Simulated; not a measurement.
# SrZrO3 (model cell, started as cubic perovskite with Zr in the octahedra): phonons and vibrational spectra, part 2 of 2

Aim: the phonons of SrZrO3 (model cell, started as cubic perovskite with Zr in the octahedra) at a cell relaxed beforehand at this level. After the zone centre comes a 4×4×4 q mesh on a 8×8×8 k mesh.

DFT PBEsol, scalar-relativistic, plane waves, PAW; PAW set soft_1.

So far. Step 2 (Modes at Γ): Before it was imposed, the acoustic sum rule was missed by 1.5e-4 eV/Å² and the charge sum rule by 3.6e-5 e. Small misses are needed for a sound result but don't prove that mesh and cutoff are converged. The lowest optical mode is imaginary, 85.2i cm⁻¹, so the energy falls along it.

The structure was built from a prototype and need not be the compound's stable phase.

### 3. The dispersion

Stability and thermal properties need the whole zone. Linear response on a 4×4×4 q mesh gives force constants as far as a supercell of that size would, and the tensors from the zone-centre run are typed in so that the long-range dipole term is interpolated apart.

Contents of input.yaml:

```yaml
crystal:
  lattice:
    - [4.1298466918, 0.0, 0.0]
    - [0.0, 4.1298466918, 0.0]
    - [0.0, 0.0, 4.1298466918]
  atoms:
    - { symbol: Sr, position: [0.0, 0.0, 0.0] }
    - { symbol: Zr, position: [0.5, 0.5, 0.5] }
    - { symbol: O, position: [0.5, 0.5, 0.0] }
    - { symbol: O, position: [0.5, 0.0, 0.5] }
    - { symbol: O, position: [0.0, 0.5, 0.5] }
kpoints:
  mp_grid: { grid: [8, 8, 8] }
hamiltonian:
  xc: pbesol
  pseudopotentials: { kind: paw, paw: { folder: soft_1 }, xc_functional: pbe }
scf:
  occupations: { method: fixed }
output:
  eigenvalues: true
phonons:
  method: dfpt
  qmesh: [4, 4, 4]
  temperatures: { t_max: 1000, t_step: 50 }
  qpath:
    path:
      - [[0.0, 0.0, 0.0], [0.0, 0.5, 0.0], [0.5, 0.5, 0.0], [0.0, 0.0, 0.0], [0.5, 0.5, 0.5], [0.0, 0.5, 0.0]]
      - [[0.5, 0.5, 0.5], [0.5, 0.5, 0.0]]
    npoints: 10
  non_analytic_term:
    high_frequency_dielectric_tensor: [[4.6311, 0.0, 0.0], [0.0, 4.6311, 0.0], [0.0, 0.0, 4.6311]]
    born_effective_charges:
      - { species: Sr, tensor: [[2.5774, 0.0, 0.0], [0.0, 2.5774, 0.0], [0.0, 0.0, 2.5774]] }
      - { species: Zr, tensor: [[6.0041, 0.0, 0.0], [0.0, 6.0041, 0.0], [0.0, 0.0, 6.0041]] }
      - { species: O, tensor: [[-1.8583, 0.0, 0.0], [0.0, -1.8583, 0.0], [0.0, 0.0, -4.8648]] }
      - { species: O, tensor: [[-1.8583, 0.0, 0.0], [0.0, -4.8648, 0.0], [0.0, 0.0, -1.8583]] }
      - { species: O, tensor: [[-4.8648, 0.0, 0.0], [0.0, -1.8583, 0.0], [0.0, 0.0, -1.8583]] }
    source: "zone-centre run at this cell"
```

Command:

```bash
$ dft run input.yaml --threads 4 --pin off --max-ram 16384MiB --backend cpu --events-out ev --progress --plain --runs-dir out
```

Numbers of over 12 decimals in the logs are rounded to 6 here.

What it wrote:

```text
[...]
Crystal: 5 atoms, lattice volume = 70.437 Å³
Basis set: ecut = 420 eV, 1357 PW (Γ), exchange–correlation on 60×60×60 points (8 copies of the dense FFT grid, shifted against one another)
Bands: 25, of which v1, the nominal top of the filled ones, is band 20 counted from 1 (19 counted from 0)
Symmetry: 48 space group operations
k-points: 35 of 512
[...]
SCF iter   1: F=—  HF=-9312.569570 eV  |F-HF|=—  |Δ(HF+E_count)|=         —  Δρ=5.72e-2  dr2=1.54e0  ethr=3.10e-3  ⟨swp⟩=5.6  Hψ=4092  notcnv=0  defer=76
[...]
SCF iter  10: F=-9312.359530 eV  HF=-9312.359530 eV  |F-HF|=1.82e-12  |Δ(HF+E_count)|=  3.09e-11  Δρ=5.50e-8  dr2=1.35e-12  ethr=1.00e-12  ⟨swp⟩=15.5  Hψ=6608  notcnv=0
SCF 1 converged in 10 iterations: F = -9312.359530 eV  dr2 = 1.35e-12
[...]
NSCF: frozen V_eff on 35 k-points
[...]
DFPT response loops at q = (0, 0, 0) (fractional): preconditioner auto → none (the input reference at scf.mixing.eps_inf says where Resta's filter doesn't serve); β = 0.50; Broyden in place of MSR1
[...]
SCF converged after 10 iterations
Free energy (F): -9312.359530 eV
[...]
Internal energy: -9312.359530 eV  (E = F + TS)
E sigma→0 (E₀):  -9312.359530 eV
Fermi energy:    9.033473 eV
[...]
--- Band table (eV; the first three rows and the last of 35) ---
  k-point 0: bands = [... 16 lower, 8.0039, 8.7720, 8.7720, 8.7720, 12.3463, 12.3463, 12.3463, 13.5476, ... 1 higher]
  k-point 1: bands = [... 16 lower, 7.8931, 8.2608, 8.7316, 8.7316, 12.4022, 12.7166, 12.7166, 13.8837, ... 1 higher]
  k-point 2: bands = [... 16 lower, 7.5184, 7.6487, 8.6749, 8.6749, 12.5489, 13.5882, 13.5882, 14.5580, ... 1 higher]
  k-point 34: bands = [... 16 lower, 5.5257, 9.0335, 9.0335, 9.0335, 15.1527, 15.1527, 15.1527, 16.4013, ... 1 higher]
--- Phonons (Γ-DFPT): 4 representative perturbations + reference (Σ response iterations 12) ---
  ASR residual: 1.432e-4 → 0.000e0 eV/Å²; symmetrization residual: 3.539e-6 eV/Å²
  ASR residual per site (eV/Å²): 1.43e-4 9.54e-5 8.52e-6 8.52e-6 8.52e-6
[...]
--- Phonons (arbitrary-q DFPT): 10 irreducible q on the 4×4×4 mesh ---
  q = [0.0000, 0.0000, 0.0000] (star 1, of the zone-centre solve; hermiticity 4.30e-7, symmetrization 1.31e-13): -85.23 -85.23 -85.23 0.00 0.00 0.00 88.16 88.16 88.16 191.57 191.57 191.57 565.36 565.36 565.36
  q = [0.0000, 0.0000, 0.2500] (star 6, 9 solved perturbations in 1560 linear systems a pass and spin channel, the states on 200 of 512 k-point pairs; hermiticity 2.25e-7, symmetrization 3.14e-14): -52.56 -52.56 48.22 48.22 112.58 122.35 146.43 146.43 171.10 197.92 197.92 373.92 561.50 561.50 771.99
[...]
q = [0.0000, 0.2500, -0.5000] (star 12, 15 solved perturbations on 200 of 512 k-point pairs; hermiticity 2.01e-7, symmetrization 9.04e-15): -106.77 -8.90 31.55 46.87 121.82 149.25 184.78 188.00 226.26 288.84 308.04 396.36 553.53 599.05 803.87
[...]
sum rule: each row above includes the acoustic sum rule's correction from the zone centre's row sums; it moved no ω² by more than (0.67 cm⁻¹)²
  mesh force constants: q→R imaginary residual 1.35e-18; ASR residual 1.432e-4 → 0.000e0 eV/Å²; symmetrization residual 2.132e-14 eV/Å²
  interpolated dispersion: 63 rows × 15 modes
  density of states and harmonic sums: on the 16×16×16 q-mesh, interpolated from the force constants of a 4×4×4 supercell (with the dipole–dipole term of supplied tensors)
  largest difference from the sums on the solved wave vectors: F 2.67e-3 eV, S 1.34e-5 and C_V 9.10e-6 eV/K
  zero-point energy: 0.238334 eV/cell   skipped modes (ω ≤ 0): 386, of them read as no rigid motion or as one in doubt: 383 (2.330e0 modes/cell left out, lowest -182.74 cm⁻¹)   left out of the sums: 1.55e-1 of the cell's modes: C_V's classical limit lies that fraction below 3 k_B per atom; for a crystal, a wire or a layer, F and S can be off by more, and a phonons.interpolated_qmesh denser along its periods is the remedy for the sampling
```

The job ended after 12 min (4 threads of Arm Neoverse V1, shared host; peak memory 2.2 GiB).

This step gave:

```yaml
sum_rule_residual_before_enforcement: 1.43e-4 eV/Å²
lowest_frequency_on_the_path: -182.7 cm⁻¹
highest_frequency_on_the_path_or_at_a_solved_wavevector: 850.5 cm⁻¹
lowest_mode_on_the_q_mesh_acoustic_modes_at_gamma_apart: -182.7 cm⁻¹
```

Frequencies (cm⁻¹) solved at each irreducible wavevector; negative means imaginary. Frequencies by wavevector, by row:

```
q in reciprocal lattice units  star  mode 1  mode 2  mode 3  mode 4  mode 13  mode 14  mode 15
                        0 0 0     1   -85.2   -85.2   -85.2       0    565.4    565.4    565.4
                     0 0 0.25     6   -52.6   -52.6    48.2    48.2    561.5    561.5      772
                     0 0 -0.5     3    30.7    30.7    56.6    56.6    557.2    557.2    779.2
                  0 0.25 0.25    12   -87.8   -39.4      10    72.9    557.7    594.3      793
                  0 0.25 -0.5    12  -106.8    -8.9    31.6    46.9    553.5      599    803.9
                  0 -0.5 -0.5     3  -171.5   -53.7   -53.7    58.6    549.4    612.5    821.6
               0.25 0.25 0.25     8   -97.8   -73.1   -73.1      54    589.8    589.8    811.8
               0.25 0.25 -0.5    12  -125.1     -91   -69.3    44.5    585.2    599.1    823.4
               0.25 -0.5 -0.5     6  -177.2  -112.7  -112.7    56.6    586.2    607.3    837.8
               -0.5 -0.5 -0.5     1  -182.7  -182.7  -182.7    55.6    601.9    601.9    850.5
```

Interpolated from a 4×4×4 q mesh, with the LO-TO term (at Γ the limit along the path; where Γ stands inside the path, tables give the limit on arrival). Phonon branches along the path, in cm⁻¹:

```
    point  branch 1  branch 2  branch 3  branch 4  branch 12  branch 13  branch 14  branch 15
        Γ       -85       -85         0         0        343        565        565        760
        X        31        31        57        57        408        557        557        779
        M      -172       -54       -54        59        372        549        612        822
        Γ       -85       -85         0         0        343        565        565        760
        R      -183      -183      -183        56        352        602        602        850
        X        31        31        57        57        408        557        557        779
jump to R      -183      -183      -183        56        352        602        602        850
        M      -172       -54       -54        59        372        549        612        822
```

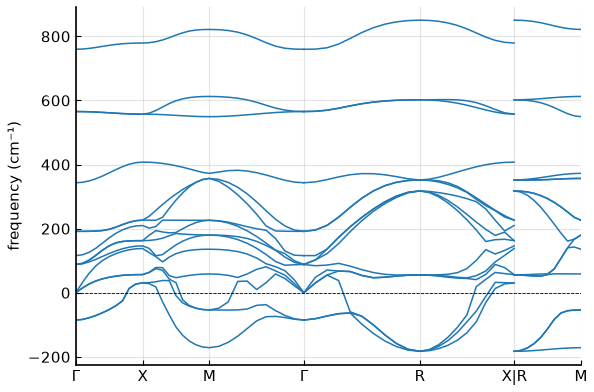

Phonon branches along the path.

The phonon density of states has structure finer than the step of the table below, so its rows give means over 100 cm⁻¹, whole bins alone (the curve runs from -185 to 855 cm⁻¹). Peaks (cm⁻¹: height): -55.0: 0.0299, 55.0: 0.0613, 165.0: 0.0379, 225.0: 0.0309, 375.0: 0.0327, 565.0: 0.0445, 605.0: 0.0382.

Tetrahedra on a 16×16×16 mesh, mean over bins of 10 cm-1. Interpolated from a 4×4×4 q mesh. The phonon density of states by wavenumber; means over each step:

```
wavenumber (cm⁻¹)  phonon density of states (1/cm⁻¹/cell)
             -100                                  0.0142
                0                                  0.0157
              100                                  0.0288
              200                                  0.0260
              300                                  0.0220
              400                                  0.0108
              500                                  6.3e-4
              600                                  0.0194
              700                                  7.0e-6
              800                                 0.00986
```

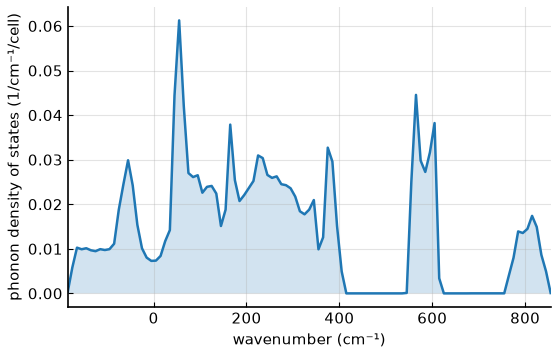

Phonon density of states, plotted against wavenumber.

The partial phonon density of states has structure finer than the step of the table below, so its rows give means over 50 cm⁻¹, whole bins alone (the curve runs from -190 to 885 cm⁻¹). Peaks (cm⁻¹: height): O -136.4: 0.0121, -95.8: 0.0137, 59.8: 0.0144, 242.5: 0.0175, 377.8: 0.0198, 567.3: 0.0346, 817.6: 0.0157; Sr -48.4: 0.0185, 53.1: 0.0399; Zr 66.6: 0.00485, 188.4: 0.0138, 229.0: 0.0122, 269.6: 0.012, 384.6: 0.00836.

Phonopy on the run's constants, 13x13x13 mesh, Gaussian sigma 7.7 cm-1. Interpolated from a 4×4×4 q mesh. Partial phonon density of states against wavenumber; means over each step; values in 1/cm⁻¹/cell:

```
wavenumber (cm⁻¹)        O       Sr       Zr
             -150  0.00955   7.0e-5   5.4e-5
             -100  0.00956  0.00172   1.2e-4
              -50  0.00791   0.0136   1.6e-4
                0  0.00171  0.00481   1.3e-4
               50  0.00904   0.0252  0.00280
              100   0.0115  0.00831  0.00476
              150   0.0123  0.00160  0.00942
              200   0.0129  0.00119   0.0108
              250   0.0152  0.00118   0.0106
              300   0.0112  0.00112  0.00958
              350   0.0115   8.7e-4  0.00574
              400  0.00811   2.4e-4  0.00434
              450   2.6e-6        0   2.6e-6
              500   1.0e-6        0        0
              550   0.0160   3.6e-6   5.5e-4
              600   0.0230   1.8e-6   3.1e-4
              650   1.4e-4        0   3.2e-7
              700        0        0        0
              750  0.00178   1.4e-5   1.4e-4
              800   0.0131   4.8e-5   4.1e-4
              850  0.00439   2.5e-6   6.5e-5
```

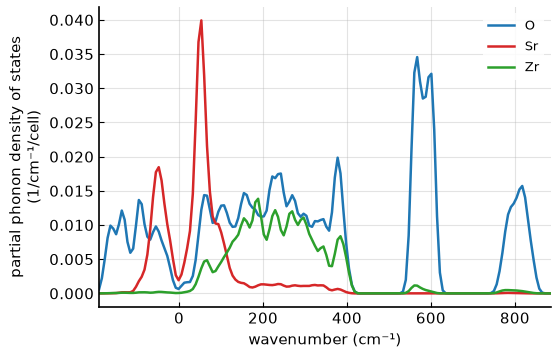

Partial phonon density of states, plotted against wavenumber.

Symmetry leaves 10 wavevectors to solve. The lowest mode among them, the acoustic zeros apart, lies at q = (-0.5, -0.5, -0.5) and is imaginary, 182.7i cm⁻¹, so the energy falls along it.

### 4. What came out

| Item | Value |
| --- | --- |
| space group (within 0.01 Å) | Pm-3m |
| volume per atom | 14.1 Å³ |
| gap on the k-mesh | 3.31 eV |
| highest optical mode at the zone centre (no LO-TO term) | 565 cm⁻¹ |
| top of the zone-centre spectrum with the field | 760 cm⁻¹ |
| lowest optical zone-centre mode | -85.2 cm⁻¹ |
| mean high-frequency dielectric constant | 4.63 |
| largest Born charge (third of the trace) | 6.00 e |
| lowest mode on the q mesh (acoustic modes at Γ apart) | -183 cm⁻¹ |
| highest frequency on the path or at a solved wavevector | 851 cm⁻¹ |
| imaginary modes on the 4×4×4 q mesh | yes |

What this shows: Modes are clearly imaginary (beyond 10i cm⁻¹) at 9 of the 10 irreducible wavevectors, most at q = (-0.5, -0.5, -0.5) (182.7i cm⁻¹), so this structure is not a minimum of the energy. Without the field, the optical modes at Γ span -85 to 565 cm⁻¹ (negative means imaginary). The highest mode in this list at Γ, 565.4 cm⁻¹, is mostly motion of O (96 % of the kinetic energy). With the macroscopic field of the longitudinal modes the top of the zone-centre spectrum lies at 760 cm⁻¹, against 565 cm⁻¹ without it. Among the real modes, the strongest infrared line is at 565 cm⁻¹. The PAW files were made for PBE and serve the other functionals too. The starting cell was built on a prototype and not taken from a measurement, so the phase need not exist. These are harmonic frequencies at zero temperature: anharmonic shifts, linewidths and thermal expansion are left out.

[Logs are printed without paths, hosts, clocks, repeated set-up lines and the standing remarks that a program may print on its own settings, such as how far it seeks lower states.]

[Hosts, paths, dates, database ids (printed as entryN), source tags and the programs' standing remarks are cut or masked in the printed files.]
